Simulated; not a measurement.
Geometry relaxation, with input and output: ZnO (part 1 of 3)

System: ZnO (slab, 4 atoms in the cell).
Method: DFT PBE+D3(BJ), scalar-relativistic, plane waves, PAW, no spin polarisation.

The input holds or restrains some coordinates. Forces given for the steps count only the free coordinates.

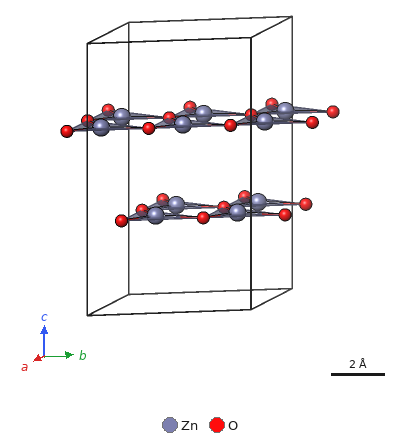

**Figure 1.** The structure as given in the input (polyhedral view of the 2 × 2 repeat of the cell, with the vacuum cut short, seen slightly off an axis; polyhedra are completed across the faces of the cell). An atom can appear more than once, as a periodic image.

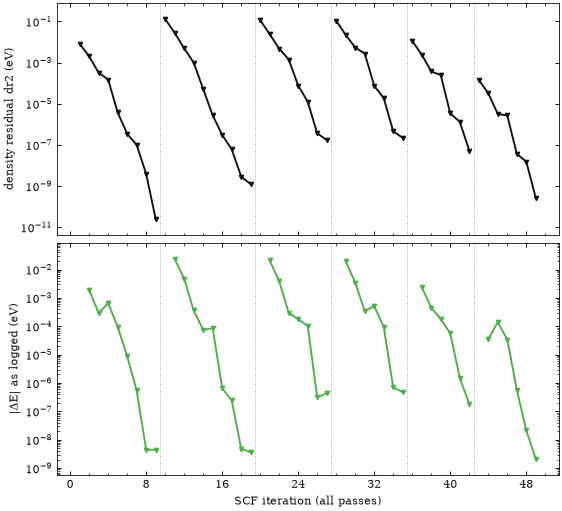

**Figure 2.** Convergence of the self-consistent field: density residual dr2 and size of the energy change against the SCF iteration. The dotted lines part the SCF passes of the relaxation: geometry steps, rejected trials and re-solves on a re-selected basis. The 6 passes take 7 to 10 iterations each, 49 in all.

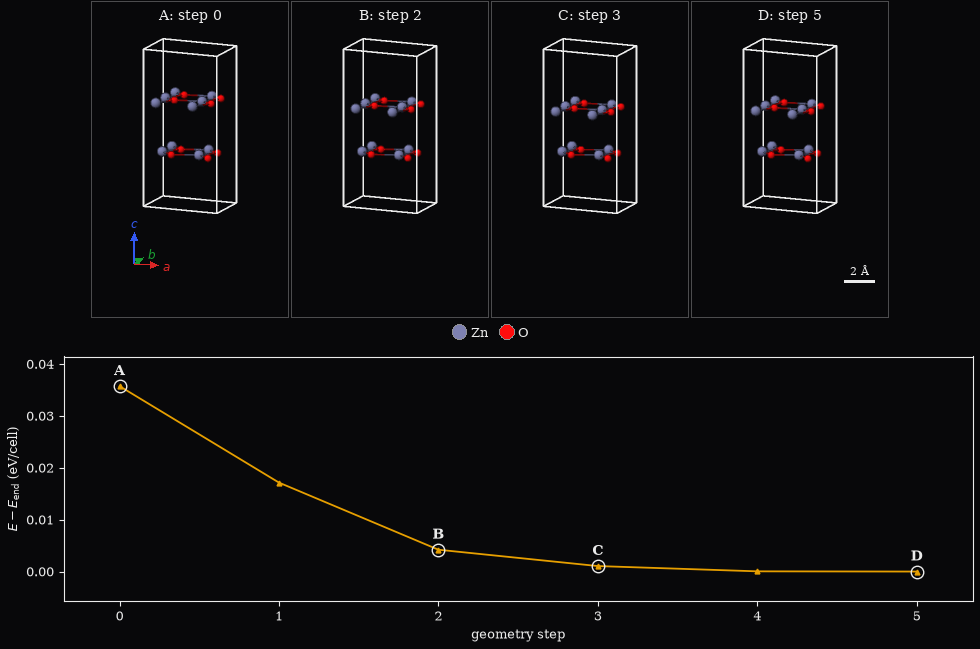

**Figure 3.** Frames of the restrained relaxation (ball-and-stick view of the 2 × 2 repeat of the cell, with the vacuum cut short, seen slightly off an axis) above the curves, on which the letters mark them (the first geometry is step 0 here and step 1 in the log).

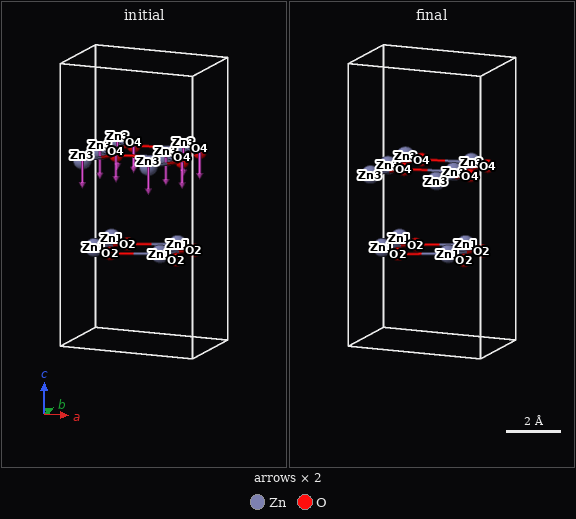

**Figure 4.** Before (left) and after (right) the restrained relaxation, at one scale (ball-and-stick view of the 2 × 2 repeat of the cell, with the vacuum cut short, seen slightly off an axis). The pink arrows give the displacements, magnified 2 times. Zn3 moves most: 0.54 Å. By element the largest moves are Zn 0.54 Å, O 0.51 Å. The lattice vectors keep their values. After 5 geometry steps the energy has fallen by 35.7 meV per cell of the calculation. Largest force component: 0.057 eV/Å at the start, 0.00082 eV/Å at the end. (Atoms are counted from 1 in the order of the input.)

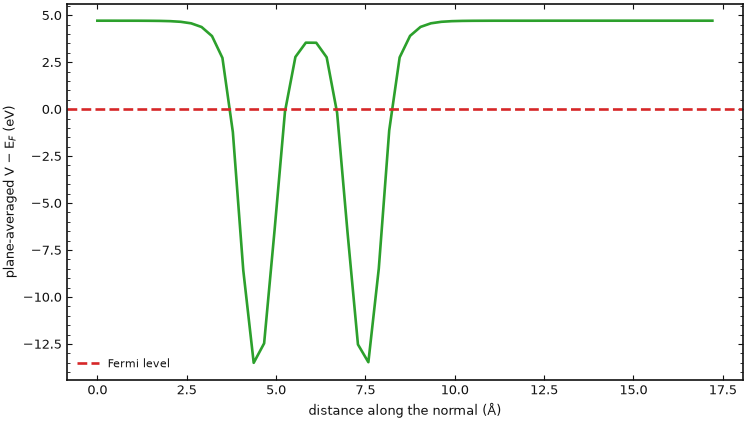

**Figure 5.** Plane average of the electrostatic potential energy of an electron across the cell, from the Fermi level. The vacuum level lies 4.71 eV above the Fermi level.

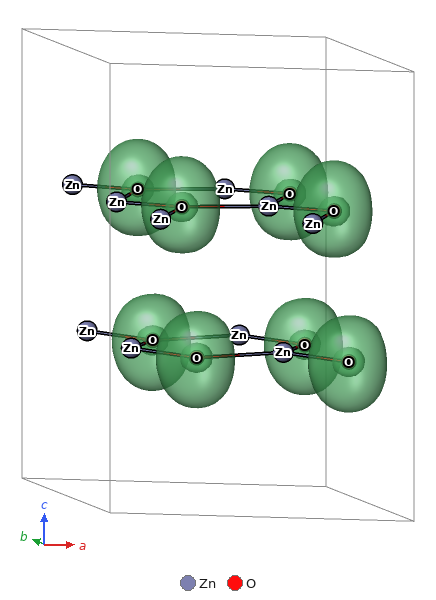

**Figure 6.** Isosurface of the ELF at 0.65 (green), seen slightly off an axis. Core shells and regions of very low density are left out. Sticks mark near contacts. Values along the shortest contacts: Zn–O (1.89 Å): the ELF is about 0.30 at the midpoint. In a PAW calculation such maps are meaningful between the atoms, not at the nuclei.

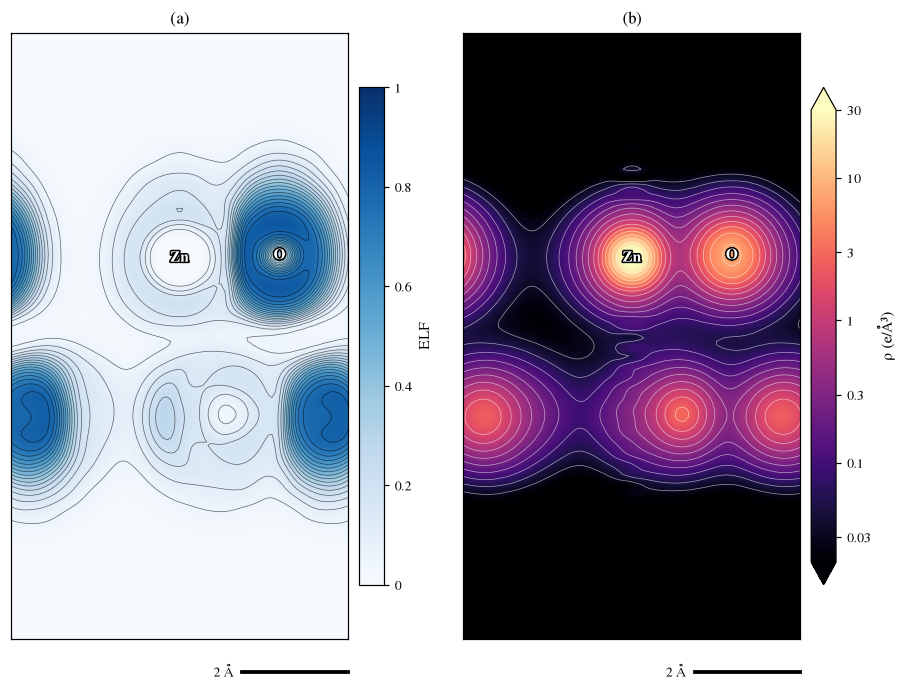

**Figure 7.** (a) ELF; (b) valence charge density (pseudo) on the (110) plane of the calculation cell, a cut from vacuum to vacuum. The section cuts through Zn and O sites. Zn–O (1.89 Å): the density is about 0.73 e/Å³ at the midpoint; the ELF is about 0.30 at the midpoint. The density dies away to nearly zero in the vacuum.

The input that produced these results follows, with the program's output.

Input file:
```yaml
crystal:
  lattice:
    - [3.2707357223, 0.0, 0.0]
    - [-1.6353678612, 2.8325402246, 0.0]
    - [0.0, 0.0, 17.5]
  atoms:
    - { symbol: Zn, position: [0.3333333333, 0.6666666667, 0.2571428571] }
    - { symbol: O, position: [0.6666666667, 0.3333333333, 0.2555965379] }
    - { symbol: Zn, position: [0.3333333333, 1.0, 0.4566139817] }
    - { symbol: O, position: [0.6666666667, 0.6666666667, 0.4581572396] }
basis:
  ecutwfc: 420
kpoints:
  mp_grid: { grid: [9, 9, 1] }
hamiltonian:
  xc: pbe
  dispersion: d3bj
scf:
  occupations: { method: gaussian, width: 0.05 }
output:
  forces: true
  eigenvalues: true
  write_density: true
  write_potential: true
  elf: true
  volumetric_format: npy
relax:
  adjacent_minimum: "off"
  f_tol: 0.003
  max_steps: 20
  constraints: [{ site: 0 }, { sites: [1, 2, 3], fix: xy }]
efield:
  axis: 3
  dipole_correction: true
  ramp_width: 0.04
```

Run as:
```bash
dft run input.yaml --threads 4 --pin off --max-ram 12288MiB --backend cpu --events-out ev --progress --plain --runs-dir out
```

Log:
```
Engine: dft, aarch64-unknown-linux-gnu
Pseudopotentials: kind: paw
Pseudopotential: Zn, paw, valence charge 12, recommended cutoff 420 eV (normal), Zn.paw
Pseudopotential: O, paw, valence charge 6, recommended cutoff 420 eV (normal), O.paw
Functional definition: PBE
  parameter kappa = 0.804
  parameter beta = 0.06672455060314922
  exchange = pbe_x(kappa = kappa, mu = beta*pi^2/3)
  correlation = pbe_c(beta = beta)
Crystal: 4 atoms, lattice volume = 162.129 Å³
Basis set: ecut = 420 eV, 3227 PW (Γ), exchange–correlation on 48×48×240 points (8 copies of the dense FFT grid, shifted against one another)
Bands: 22, of which v1, the nominal top of the filled ones, is band 18 counted from 1 (17 counted from 0)
Symmetry: 1 space group operations
k-points: 41 of 81 (time reversal used)
Non-local potential: Zn, projectors of the file, l = 0: 2, l = 1: 2, l = 2: 3, l = 3: 1
Non-local potential: O, projectors of the file, l = 0: 2, l = 1: 2, l = 2: 1
PAW form: soft (Blöchl's): semilocal exchange-correlation on the pseudo side does not see the compensation charge
PAW one-centre angular grid: Zn, 590 points (default); XC on 64 Gauss nodes
PAW one-centre angular grid: O, 110 points (default); XC on 64 Gauss nodes
Initial density: superposition of atomic densities (neutral atoms: chi_scale 0, normalization atom), corrected by the library's trained network
Initial wavefunctions: pseudopotential atomic-orbital guess
Functional: x = pbe(κ = 0.804, μ = 0.2195149727645171), c = pbe(β = 0.06672455060314922)
SCF iter   1: F=—  HF=-7773.293395 eV  |F-HF|=—  |Δ(HF+E_count)|=         —  Δρ=2.75e-3  dr2=8.30e-3  ethr=1.77e-3  p=0.000 e·Å  D=1.81e-5 V/Å  ΔV_dip=-0.00 eV  dr2_dipole=7.17e-10  V_vac-E_F(+/−)=4.77/4.77 eV  ⟨swp⟩=6.7  Hψ=4854  notcnv=0
efield: sawtooth ramp at fractional position 0.8369 (placed from the atoms, in the widest stretch of the axis that holds none; the zero of the levels goes with the place), width 0.0400; the density the first Hamiltonian is built on has a dipole p = 0.000 e·Å; the dipole correction subtracts the counter field D = 1.81e-5 V/Å, which shifts the + side's vacuum level by -0.00 eV against the − side's; the planar-averaged density in the ramp window peaks in size at 5.1e-5 e/Å³
preconditioner: auto → none  [insulator: Δε(μ)=1.254 eV  Ē_g=11.082 eV  σ=0.050 eV  W_gap=1.00  n_scr=10 (ndim 8)  ℏωp=17.5 eV  f_vac=0.610  D(μ)=0.00/eV (n_scr^D=0)  ε∞_Penn≈3.5]
SCF iter   2: F=—  HF=-7773.295304 eV  |F-HF|=—  |Δ(HF+E_count)|=   1.91e-3  Δρ=1.19e-3  dr2=2.01e-3  ethr=2.31e-5  p=0.000 e·Å  D=3.81e-5 V/Å  ΔV_dip=-0.00 eV  dr2_dipole=9.48e-10  V_vac-E_F(+/−)=4.64/4.64 eV  ⟨swp⟩=2.0  Hψ=2058  notcnv=0
SCF iter   3: F=—  HF=-7773.295013 eV  |F-HF|=—  |Δ(HF+E_count)|=   2.91e-4  Δρ=6.05e-4  dr2=3.23e-4  ethr=5.58e-6  p=0.000 e·Å  D=2.29e-5 V/Å  ΔV_dip=-0.00 eV  dr2_dipole=1.61e-14  V_vac-E_F(+/−)=4.65/4.65 eV  ⟨swp⟩=2.2  Hψ=1637  notcnv=0
SCF iter   4: F=—  HF=-7773.295663 eV  |F-HF|=—  |Δ(HF+E_count)|=   6.50e-4  Δρ=3.11e-4  dr2=1.51e-4  ethr=8.98e-7  p=0.000 e·Å  D=2.01e-5 V/Å  ΔV_dip=-0.00 eV  dr2_dipole=1.50e-12  V_vac-E_F(+/−)=4.64/4.64 eV  ⟨swp⟩=2.5  Hψ=1862  notcnv=0
SCF iter   5: F=—  HF=-7773.295759 eV  |F-HF|=—  |Δ(HF+E_count)|=   9.55e-5  Δρ=4.73e-5  dr2=3.84e-6  ethr=4.21e-7  p=0.000 e·Å  D=2.01e-5 V/Å  ΔV_dip=-0.00 eV  dr2_dipole=1.31e-13  V_vac-E_F(+/−)=4.62/4.63 eV  ⟨swp⟩=3.3  Hψ=1748  notcnv=0
SCF iter   6: F=—  HF=-7773.295767 eV  |F-HF|=—  |Δ(HF+E_count)|=   8.84e-6  Δρ=1.44e-5  dr2=3.50e-7  ethr=1.07e-8  p=0.000 e·Å  D=2.04e-5 V/Å  ΔV_dip=-0.00 eV  dr2_dipole=1.70e-13  V_vac-E_F(+/−)=4.62/4.62 eV  ⟨swp⟩=2.1  Hψ=1616  notcnv=0
iter 7 did not close the SCF: its close was put off until two iterations running show no level that it waits for move by more than its bar (scf_convergence_deferred on its scf_iter line)
SCF iter   7: F=-7773.295768 eV  HF=-7773.295768 eV  |F-HF|=5.95e-8  |Δ(HF+E_count)|=   5.49e-7  Δρ=8.58e-6  dr2=9.97e-8  ethr=6.25e-10  p=0.000 e·Å  D=2.07e-5 V/Å  ΔV_dip=-0.00 eV  dr2_dipole=2.64e-13  V_vac-E_F(+/−)=4.62/4.62 eV  ⟨swp⟩=12.8  Hψ=7414  notcnv=0
iter 8 did not close the SCF: its close was put off until two iterations running show no level that it waits for move by more than its bar (scf_convergence_deferred on its scf_iter line)
SCF iter   8: F=-7773.295768 eV  HF=-7773.295768 eV  |F-HF|=2.69e-9  |Δ(HF+E_count)|=   4.47e-9  Δρ=1.67e-6  dr2=3.93e-9  ethr=2.77e-10  p=0.000 e·Å  D=2.04e-5 V/Å  ΔV_dip=-0.00 eV  dr2_dipole=2.04e-16  V_vac-E_F(+/−)=4.62/4.62 eV  ⟨swp⟩=7.0  Hψ=6461  notcnv=0
SCF iter   9: F=-7773.295768 eV  HF=-7773.295768 eV  |F-HF|=5.46e-11  |Δ(HF+E_count)|=   4.47e-9  Δρ=1.55e-7  dr2=2.53e-11  ethr=1.09e-11  p=0.000 e·Å  D=2.06e-5 V/Å  ΔV_dip=-0.00 eV  dr2_dipole=3.48e-13  V_vac-E_F(+/−)=4.62/4.62 eV  ⟨swp⟩=5.4  Hψ=5530  notcnv=0
SCF 1 converged in 9 iterations: F = -7773.295768 eV  dr2 = 2.53e-11
  greatest PAW one-centre occupation: 0.988 electrons in one spin orbital (limit 2), on the Zn atom at site 0 (counted from 0), in its partial waves of l = 2
relax step   1: F+E_penalty+E_count = -7773.29576801 eV  Δ(F+E_penalty+E_count) = +0.000e0 eV  max|allowed force component| = 5.700e-2 eV/Å  Δτ_max = 0.0000 Å  (9 SCF iters, dr2 threshold 2.25e-7 eV, accepted)
Initial density: handed on by an earlier stage of this run
Initial wavefunctions: those handed on with the density
iter 1 solved again at ethr=3.63e-4 eV; its pass at ethr=3.10e-3 eV (dr2=1.31e-1 eV) is discarded
SCF iter   1: F=—  HF=-7773.342290 eV  |F-HF|=—  |Δ(HF+E_count)|=         —  Δρ=1.08e-2  dr2=1.32e-1  ethr=3.63e-4  p=0.000 e·Å  D=2.48e-5 V/Å  ΔV_dip=-0.00 eV  dr2_dipole=1.47e-3  V_vac-E_F(+/−)=4.66/4.66 eV  ⟨swp⟩=1.0  Hψ=4728  notcnv=0
efield: sawtooth ramp at fractional position 0.8369 (handed on by an earlier solve), width 0.0400; the density the first Hamiltonian is built on has a dipole p = 0.000 e·Å; the dipole correction subtracts the counter field D = 2.48e-5 V/Å, which shifts the + side's vacuum level by -0.00 eV against the − side's; the planar-averaged density in the ramp window peaks in size at 8.2e-6 e/Å³
preconditioner: auto → none  [insulator: Δε(μ)=1.192 eV  Ē_g=11.166 eV  σ=0.050 eV  W_gap=1.00  n_scr=10 (ndim 8)  ℏωp=17.5 eV  f_vac=0.624  D(μ)=0.00/eV (n_scr^D=0)  ε∞_Penn≈3.5]
SCF iter   2: F=—  HF=-7773.318758 eV  |F-HF|=—  |Δ(HF+E_count)|=   2.35e-2  Δρ=4.68e-3  dr2=2.80e-2  ethr=3.63e-4  p=0.026 e·Å  D=2.87e-2 V/Å  ΔV_dip=-0.50 eV  dr2_dipole=2.53e-3  V_vac-E_F(+/−)=4.08/4.58 eV  ⟨swp⟩=3.3  Hψ=2503  notcnv=0
SCF iter   3: F=—  HF=-7773.313990 eV  |F-HF|=—  |Δ(HF+E_count)|=   4.77e-3  Δρ=2.90e-3  dr2=4.96e-3  ethr=7.78e-5  p=-0.002 e·Å  D=-2.15e-3 V/Å  ΔV_dip=0.04 eV  dr2_dipole=3.25e-5  V_vac-E_F(+/−)=4.59/4.55 eV  ⟨swp⟩=3.4  Hψ=2098  notcnv=0
SCF iter   4: F=—  HF=-7773.314349 eV  |F-HF|=—  |Δ(HF+E_count)|=   3.60e-4  Δρ=1.12e-3  dr2=1.01e-3  ethr=1.38e-5  p=0.000 e·Å  D=5.06e-4 V/Å  ΔV_dip=-0.01 eV  dr2_dipole=4.40e-5  V_vac-E_F(+/−)=4.59/4.60 eV  ⟨swp⟩=2.9  Hψ=1729  notcnv=0
SCF iter   5: F=—  HF=-7773.314275 eV  |F-HF|=—  |Δ(HF+E_count)|=   7.43e-5  Δρ=2.67e-4  dr2=5.22e-5  ethr=2.81e-6  p=-0.004 e·Å  D=-4.42e-3 V/Å  ΔV_dip=0.08 eV  dr2_dipole=2.73e-7  V_vac-E_F(+/−)=4.63/4.55 eV  ⟨swp⟩=2.1  Hψ=1542  notcnv=0
SCF iter   6: F=—  HF=-7773.314360 eV  |F-HF|=—  |Δ(HF+E_count)|=   8.50e-5  Δρ=4.55e-5  dr2=2.77e-6  ethr=1.45e-7  p=-0.004 e·Å  D=-4.74e-3 V/Å  ΔV_dip=0.08 eV  dr2_dipole=2.83e-7  V_vac-E_F(+/−)=4.64/4.55 eV  ⟨swp⟩=2.1  Hψ=1527  notcnv=0
SCF iter   7: F=—  HF=-7773.314361 eV  |F-HF|=—  |Δ(HF+E_count)|=   6.59e-7  Δρ=2.13e-5  dr2=3.08e-7  ethr=7.68e-9  p=-0.004 e·Å  D=-4.51e-3 V/Å  ΔV_dip=0.08 eV  dr2_dipole=5.44e-9  V_vac-E_F(+/−)=4.64/4.56 eV  ⟨swp⟩=2.0  Hψ=1557  notcnv=0
iter 8 did not close the SCF: its close was put off until two iterations running show no level that it waits for move by more than its bar (scf_convergence_deferred on its scf_iter line)
SCF iter   8: F=-7773.314361 eV  HF=-7773.314361 eV  |F-HF|=2.95e-8  |Δ(HF+E_count)|=   2.46e-7  Δρ=8.26e-6  dr2=6.16e-8  ethr=5.64e-10  p=-0.004 e·Å  D=-4.54e-3 V/Å  ΔV_dip=0.08 eV  dr2_dipole=5.87e-10  V_vac-E_F(+/−)=4.64/4.56 eV  ⟨swp⟩=12.0  Hψ=7106  notcnv=0
iter 9 did not close the SCF: its close was put off until two iterations running show no level that it waits for move by more than its bar (scf_convergence_deferred on its scf_iter line)
SCF iter   9: F=-7773.314361 eV  HF=-7773.314361 eV  |F-HF|=2.82e-9  |Δ(HF+E_count)|=   4.87e-9  Δρ=1.95e-6  dr2=2.92e-9  ethr=1.71e-10  p=-0.004 e·Å  D=-4.53e-3 V/Å  ΔV_dip=0.08 eV  dr2_dipole=2.09e-11  V_vac-E_F(+/−)=4.64/4.56 eV  ⟨swp⟩=6.0  Hψ=6138  notcnv=0
SCF iter  10: F=-7773.314361 eV  HF=-7773.314361 eV  |F-HF|=7.49e-10  |Δ(HF+E_count)|=   3.64e-9  Δρ=9.12e-7  dr2=1.24e-9  ethr=8.11e-12  p=-0.004 e·Å  D=-4.53e-3 V/Å  ΔV_dip=0.08 eV  dr2_dipole=5.54e-11  V_vac-E_F(+/−)=4.64/4.56 eV  ⟨swp⟩=5.0  Hψ=5545  notcnv=0
SCF 2 converged in 10 iterations: F = -7773.314361 eV  dr2 = 1.24e-9
  greatest PAW one-centre occupation: 0.988 electrons in one spin orbital (limit 2), on the Zn atom at site 2 (counted from 0), in its partial waves of l = 2
relax step   2: F+E_penalty+E_count = -7773.31436109 eV  Δ(F+E_penalty+E_count) = -1.859e-2 eV  max|allowed force component| = 5.777e-2 eV/Å  Δτ_max = 0.1944 Å  (10 SCF iters, dr2 threshold 2.03e-7 eV, accepted)
iter 1 solved again at ethr=3.22e-4 eV; its pass at ethr=3.10e-3 eV (dr2=1.16e-1 eV) is discarded
```
